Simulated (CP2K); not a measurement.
**MNDO run of C7H12 (methylenecyclohexane)**

Aim: the energy difference between two shapes of C7H12 (methylenecyclohexane) at MNDO, from 2 runs. 

The calculation is run with CP2K 2026.2.

4 further runs of the same task are left out: 1 that didn't finish, 3 set aside as unsound or not needed.

## 1. The structure to begin with

C7H12: 19 atoms, total charge 0, spin state singlet. As SMILES, `C=C1CCCCC1`. The coordinates come from a GFN2-xTB relaxation. This is one conformer, not always the lowest.

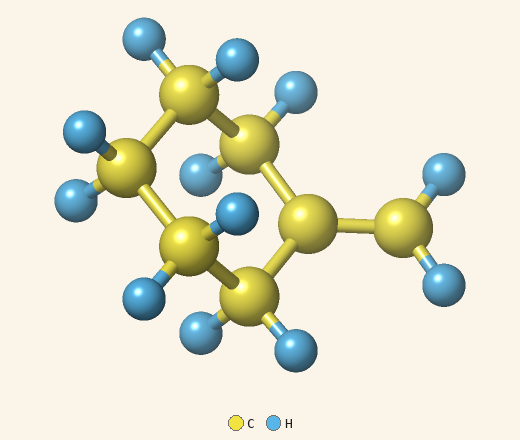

Viewed from a chosen angle; carbon yellow, hydrogen blue.

## 2. The energy at MNDO

The input, molecule.xyz:

```xyz
19

C     -0.636990    -1.997950    -1.209290
C     -0.609910    -0.872910    -0.515150
C     -0.530990    -0.834770     0.982810
C      0.698920    -0.035760     1.422330
C      0.670610     1.363260     0.815510
C      0.615000     1.278560    -0.706350
C     -0.615700     0.485100    -1.153470
H     -0.683640    -2.002040    -2.285680
H     -0.622100    -2.962930    -0.730420
H     -0.487790    -1.846890     1.388740
H     -1.428320    -0.348150     1.377000
H      0.728110     0.027520     2.512340
H      1.600460    -0.556430     1.090730
H      1.557750     1.920520     1.124600
H     -0.207410     1.901220     1.182320
H      0.584890     2.281600    -1.137750
H      1.515220     0.780650    -1.074580
H     -0.631890     0.395690    -2.240900
H     -1.516220     1.023710    -0.842790
```

The input, job.inp:

```
&GLOBAL
    PROJECT job
    RUN_TYPE ENERGY
    PRINT_LEVEL MEDIUM
&END GLOBAL
&FORCE_EVAL
    METHOD Quickstep
    &DFT
        CHARGE 0
        MULTIPLICITY 1
        &QS
            METHOD MNDO
            EPS_DEFAULT 1.0E-10
            &SE
                &COULOMB
                    CUTOFF [angstrom] 50
                    RC_RANGE [angstrom] 0
                &END COULOMB
                &EXCHANGE
                    CUTOFF [angstrom] 50
                    RC_RANGE [angstrom] 0
                &END EXCHANGE
            &END SE
        &END QS
        &POISSON
            PERIODIC NONE
            POISSON_SOLVER ANALYTIC
        &END POISSON
        &SCF
            SCF_GUESS ATOMIC
            EPS_SCF 1.0E-06
            MAX_SCF 100
            ADDED_MOS 4
            &DIAGONALIZATION
                ALGORITHM STANDARD
            &END DIAGONALIZATION
            &MIXING
                METHOD DIRECT_P_MIXING
                ALPHA 0.4
            &END MIXING
        &END SCF
        &PRINT
            &MOMENTS
                PERIODIC F
                REFERENCE COM
                MAX_MOMENT 1
            &END MOMENTS
            &MO ON
                ENERGIES T
                OCCUPATION_NUMBERS T
                NDIGITS 6
                &EACH
                    QS_SCF 0
                &END EACH
                ADD_LAST NUMERIC
            &END MO
            &HIRSHFELD OFF
            &END HIRSHFELD
        &END PRINT
    &END DFT
    &SUBSYS
        &CELL
            ABC [angstrom] 13.1 15.2 14.8
            PERIODIC NONE
        &END CELL
        &TOPOLOGY
            COORD_FILE_NAME molecule.xyz
            COORD_FILE_FORMAT XYZ
            &CENTER_COORDINATES
            &END CENTER_COORDINATES
        &END TOPOLOGY
    &END SUBSYS
&END FORCE_EVAL
```

Command:

```sh
$ OMP_NUM_THREADS=1 cp2k.psmp job.inp > job.out
```

Output:

```text
CP2K| version string:                                       CP2K version 2026.2
[...]
 GLOBAL| Method name                                                        CP2K
[...]
 GLOBAL| Run type                                                         ENERGY
[...]
                             - Atoms:                                         19
[...]
                             - Spherical basis functions:                     40
[...]
 Number of electrons:                                                         40
[...]
     1 P_Mix/Diag. 0.40E+00    0.0     0.95599768       -25.7004073161 -2.57E+01
[...]
    15 DIIS/Diag.  0.44E-07    0.0     0.00000011       -39.1587401775 -2.50E-12
  *** SCF run converged in    15 steps ***
  Core-core repulsion energy [eV]:                           4057.25340258776441
  Core Hamiltonian energy [eV]:                             -1596.45114378297467
  Two-electron integral energy [eV]:                        -7052.73153822825316
  Electronic energy [eV]:                                   -5122.81691289710125
  Total energy [eV]:                                        -1065.56351030933706
  Atomic reference energy [eV]:                              1065.36526886523711
  Heat of formation [kcal/mol]:                                -4.57155666613070
[...]
 SE_DIPOLE| Moment [Debye]         -0.03374443       0.03274268       0.02169424
 SE_DIPOLE| Derivative [a.u.]       0.00000000       0.00000000       0.00000000
 ENERGY| Total FORCE_EVAL ( QS ) energy [hartree]            -39.158740177508491
[...]
```

Wall time 0.46 s (1 thread of Arm Neoverse N1, shared host); peak memory 0.14 GiB.

## 3. The distorted shape

The input, molecule.xyz:

```xyz
19

C     -0.608345    -2.021426    -1.287966
C     -0.621519    -0.954326    -0.552513
C     -0.521754    -0.811377     0.994430
C      0.687489     0.019814     1.457289
C      0.645162     1.358569     0.915091
C      0.581308     1.257098    -0.696692
C     -0.623811     0.581029    -1.164734
H     -0.572485    -2.006256    -2.373480
H     -0.593220    -3.015687    -0.764747
H     -0.527706    -1.849309     1.318328
H     -1.447851    -0.328873     1.365975
H      0.771796     0.016225     2.499343
H      1.509670    -0.683254     1.022640
H      1.559200     1.907440     1.137227
H     -0.137278     1.956332     1.269355
H      0.562135     2.244312    -1.120976
H      1.437288     0.776998    -1.059827
H     -0.721686     0.440806    -2.231797
H     -1.567385     1.034014    -0.824313
```

Edit job.inp of step 2 so:

```diff
@@ -1,11 +1,4 @@
-&GLOBAL
-    PROJECT job
-    RUN_TYPE ENERGY
-    PRINT_LEVEL MEDIUM
-&END GLOBAL
 &FORCE_EVAL
-    METHOD Quickstep
+    METHOD QS
     &DFT
-        CHARGE 0
-        MULTIPLICITY 1
         &QS
@@ -24,2 +17,3 @@
         &END QS
+        # no periodic images
         &POISSON
@@ -28,2 +22,3 @@
         &END POISSON
+        # SCF settings
         &SCF
@@ -41,2 +36,3 @@
         &END SCF
+        # extra output
         &PRINT
@@ -61,4 +57,5 @@
     &SUBSYS
+        # vacuum box
         &CELL
-            ABC [angstrom] 13.1 15.2 14.8
+            ABC 13.1 15.3 14.9
             PERIODIC NONE
@@ -73 +70,6 @@
 &END FORCE_EVAL
+&GLOBAL
+    PROJECT job
+    RUN_TYPE ENERGY
+    PRINT_LEVEL MEDIUM
+&END GLOBAL
```

Command:

```sh
$ OMP_NUM_THREADS=1 cp2k.psmp job.inp > job.out
```

Output:

```text
CP2K| version string:                                       CP2K version 2026.2
[...]
 GLOBAL| Method name                                                        CP2K
[...]
 GLOBAL| Run type                                                         ENERGY
[...]
                             - Atoms:                                         19
[...]
                             - Spherical basis functions:                     40
[...]
 Number of electrons:                                                         40
[...]
     1 P_Mix/Diag. 0.40E+00    0.0     0.97087462       -25.7118067144 -2.57E+01
[...]
    15 DIIS/Diag.  0.47E-07    0.0     0.00000011       -39.1098882183 -2.06E-12
  *** SCF run converged in    15 steps ***
  Core-core repulsion energy [eV]:                           4030.33443580712128
  Core Hamiltonian energy [eV]:                             -1595.48660477057842
  Two-electron integral energy [eV]:                        -6998.16402386162281
  Electronic energy [eV]:                                   -5094.56861670138915
  Total energy [eV]:                                        -1064.23418089426855
  Atomic reference energy [eV]:                              1065.36526886523711
  Heat of formation [kcal/mol]:                                26.08351032320148
[...]
 SE_DIPOLE| Moment [Debye]         -0.13627001      -0.18549252      -0.07536998
 SE_DIPOLE| Derivative [a.u.]       0.00000000       0.00000000       0.00000000
 ENERGY| Total FORCE_EVAL ( QS ) energy [hartree]            -39.109888218266875
[...]
```

It took 0.46 s on 1 thread of Arm Neoverse N1, shared host; peak memory 0.14 GiB.

## 4. Summary of results

Level: MNDO.

```
                              quantity          value
             first shape: total energy   -39.15874 Eh
            first shape: dipole moment         0.05 D
              first shape: HOMO energy       -9.91 eV
              first shape: LUMO energy        1.07 eV
            first shape: HOMO–LUMO gap       10.98 eV
        first shape: heat of formation  -4.6 kcal/mol
         distorted shape: total energy   -39.10989 Eh
        distorted shape: dipole moment         0.24 D
          distorted shape: HOMO energy      -10.07 eV
          distorted shape: LUMO energy        1.35 eV
        distorted shape: HOMO–LUMO gap       11.42 eV
    distorted shape: heat of formation  26.1 kcal/mol
energy change with the atoms displaced       1.329 eV
```

What this shows: With the atoms displaced the energy rises by 1.33 eV (31 kcal/mol). The first shape isn't relaxed at this level, so the change isn't measured from a minimum.
